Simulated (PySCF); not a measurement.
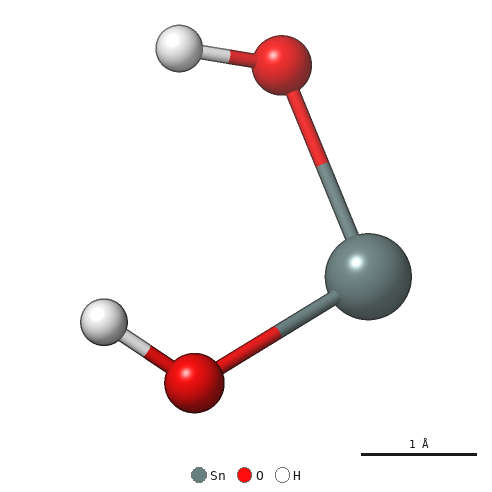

Rendered structure (ball-and-stick style). Every bond is drawn as one stick, whatever its order.

Computed geometry: BP86/def2-TZVP with core potentials optimisation.

Q: Which formula does it have?

A: H2O2Sn, 5 atoms: 2 hydrogen, 2 oxygen and 1 tin.

Q: Give the symmetry (Schoenflies symbol).

A: C2v.

Q: Count the bonded pairs by element.

A: 2 O–Sn, 2 O–H. Sticks follow a distance rule.

Q: How many sets of symmetry-equivalent atoms are there?

A: 3: 1 Sn, 2 O, 2 H.

Run time: the calculation behind this (5 atoms in its input) took 70 s on 4 threads (processor not recorded).
